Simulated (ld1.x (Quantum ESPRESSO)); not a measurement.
## Run report: Li, pseudopotential generation

System: lithium (Li, Z = 3), core none, reference valence 1s2 2s1 2p0, valence charge 3.
Method: ultrasoft potential, PBEsol, scalar-relativistic, made with ld1.x (Quantum ESPRESSO) 7.5.

## Input
```
 &input
   title='Li', zed=3., rel=1, dft='PBESOL', iswitch=3,
   config='[He] 2s1 2p0 3d-2',
   nld=3, rlderiv=4.60, eminld=-6.0, emaxld=5.0, deld=0.02
 /
 &inputp
   pseudotype=3, tm=.true., lloc=-2, rcloc=3.60,
   nlcc=.false.,
   file_pseudopw='Li.UPF', file_wfcaegen='ae.wfc', file_wfcncgen='nc.wfc', file_beta='beta', file_chi='chi', file_wfcusgen='us.wfc'
 /
6
1S  1  0   2.00   0.00  0.90  1.05  0.0
2S  2  0   1.00   0.00  0.90  1.05  0.0
2P  2  1   0.00   0.00  4.00  4.25  0.0
2P  2  1   0.00   4.80  4.00  4.25  0.0
3D  3  2  -2.00  -0.15  3.80  4.25  0.0
3D  3  2  -2.00   1.30  3.80  4.25  0.0
 &test
   configts(1)='1s2 2s1 2p0'
 /
```

Command:
```bash
ld1.x < Li.in > Li.out
```

## The program's output
```
     Program LD1 v.7.5
     --------------------------- All-electron run ----------------------------

     Li
     scalar relativistic calculation

     atomic number is  3.00
     dft =PBESOL   lsd =0 sic =0 latt =0  beta=0.20 tr2=1.0E-14
     Exchange-correlation= PBESOL
                           (   1   4  10   8   0   0   0)
     mesh =1017 r(mesh) =  99.62247 a.u. xmin = -7.00 dx = 0.01250
     1 Ry =  13.60569312 eV, c = 137.03599908

     n l     nl                  e(Ry)          e(Ha)          e(eV)
     1 0     1S 1( 2.00)        -3.7758        -1.8879       -51.3727
     2 0     2S 1( 1.00)        -0.2074        -0.1037        -2.8219
     2 1     2P 1( 0.00)        -0.0776        -0.0388        -1.0556

     final scf error:  4.1E-15 reached in  25 iterations

     Etot =     -14.775692 Ry,      -7.387846 Ha,    -201.033535 eV

     Ekin =      14.658805 Ry,       7.329402 Ha,     199.443199 eV
     Encl =     -34.025572 Ry,     -17.012786 Ha,    -462.941493 eV
     Eh   =       8.019745 Ry,       4.009872 Ha,     109.114184 eV
     Exc  =      -3.428669 Ry,      -1.714335 Ha,     -46.649425 eV

     normalization and overlap integrals

     s(1S/1S) =  1.000000  <r> =   0.5839  <r2> =    0.4685  r(max) =   0.3638
     s(2S/2S) =  1.000000  <r> =   3.9452  <r2> =   18.5119  r(max) =   3.1626
     s(2P/2P) =  1.000000  <r> =   5.0742  <r2> =   31.8037  r(max) =   3.9114

     ------------------------ End of All-electron run ------------------------

     --------------------- Generating US pseudopotential ---------------------

      Generating local potential from pseudized AE potential:
      Matching radius rcloc =   3.6000
      Enforcing V''(0)=0 (lloc=-2)

      Local pseudo, rcloc= 3.584 Estimated cut-off energy=     2.15 Ry

      Wfc   1S  rcut= 0.906  Using Troullier-Martins method
      Wfc-us  1S rcutus= 1.053  Estimated cut-off energy=    45.44 Ry

      Wfc   2S  rcut= 0.906  Using Troullier-Martins method
      Wfc-us  2S rcutus= 1.053  Estimated cut-off energy=    95.55 Ry

      Wfc   2P  rcut= 3.961  Using Troullier-Martins method
      Wfc-us  2P rcutus= 4.269  Estimated cut-off energy=     4.15 Ry

      Wfc   2P  rcut= 3.961  Using Troullier-Martins method
      Wfc-us  2P rcutus= 4.269  Estimated cut-off energy=     6.26 Ry

      Wfc   3D  rcut= 3.767  Using Troullier-Martins method
      Wfc-us  3D rcutus= 4.269  Estimated cut-off energy=    12.05 Ry

      Wfc   3D  rcut= 3.767  Using Troullier-Martins method
      Wfc-us  3D rcutus= 4.269  Estimated cut-off energy=     9.50 Ry

       Warning: n=1, l=0 expected 0 nodes, found 1
       Setting wfc to zero for this iteration
       (This warning will only be printed once per wavefunction)

     ------------------- End of pseudopotential generation -------------------

     --------------------------- All-electron run ----------------------------

     Li
     scalar relativistic calculation

     atomic number is  3.00
     dft =PBESOL   lsd =0 sic =0 latt =0  beta=0.20 tr2=1.0E-14
     Exchange-correlation= PBESOL
                           (   1   4  10   8   0   0   0)
     mesh =1017 r(mesh) =  99.62247 a.u. xmin = -7.00 dx = 0.01250
     1 Ry =  13.60569312 eV, c = 137.03599908

     n l     nl                  e(Ry)          e(Ha)          e(eV)
     1 0     1S 1( 2.00)        -3.7758        -1.8879       -51.3727
     2 0     2S 1( 1.00)        -0.2074        -0.1037        -2.8219
     2 1     2P 1( 0.00)        -0.0776        -0.0388        -1.0556

     final scf error:  4.1E-15 reached in  25 iterations

     Etot =     -14.775692 Ry,      -7.387846 Ha,    -201.033535 eV

     Ekin =      14.658805 Ry,       7.329402 Ha,     199.443199 eV
     Encl =     -34.025572 Ry,     -17.012786 Ha,    -462.941493 eV
     Eh   =       8.019745 Ry,       4.009872 Ha,     109.114184 eV
     Exc  =      -3.428669 Ry,      -1.714335 Ha,     -46.649425 eV

     normalization and overlap integrals

     s(1S/1S) =  1.000000  <r> =   0.5839  <r2> =    0.4685  r(max) =   0.3638
     s(2S/2S) =  1.000000  <r> =   3.9452  <r2> =   18.5119  r(max) =   3.1626
     s(2P/2P) =  1.000000  <r> =   5.0742  <r2> =   31.8037  r(max) =   3.9114

     ------------------------ End of All-electron run ------------------------

     Computing logarithmic derivative in   4.57294
       Zero norm: self consistency problem; state:  1 (l=  0, j=0.0)

       Warning: n=2, l=0 expected 1 nodes, found 0
       Setting wfc to zero for this iteration
       (This warning will only be printed once per wavefunction)

       Zero norm: self consistency problem; state:  1 (l=  0, j=0.0)

 %%%%%%%%%%%%%%%%%%%%%%%%%%%%%%%%%%%%%%%%%%%%%%%%%%%%%%%%%%%%%%%%%%%%%%%%%%%%%%
     Error in routine chargeps (1):
     negative rho
 %%%%%%%%%%%%%%%%%%%%%%%%%%%%%%%%%%%%%%%%%%%%%%%%%%%%%%%%%%%%%%%%%%%%%%%%%%%%%%

     stopping ...
```

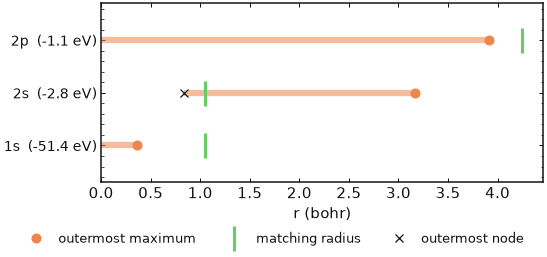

Figure 1. Outer shells of the all-electron reference atom: each bar runs from the outermost node (or the nucleus) to the outermost maximum of u(r); the tick is the radius chosen for the pseudo-wave. Shells without a tick have no pseudo-wave of their own. Levels, nodes and maxima are from ld1.x, scalar-relativistic.

- Radii against the shells: 1s: 1.05 bohr, outside the maximum; 2s: 1.05 bohr, between node and maximum; 2p: 4.25 bohr, outside the maximum.

## Outcome

- outcome: ended with an error
- hardware: 1 CPU thread, shared host
- wall time: 0.68 s

## What went wrong

The generator stopped with the message “chargeps: negative rho”. In words: the spherical valence density built from the smooth waves and the augmentation charge turned negative at some radius.
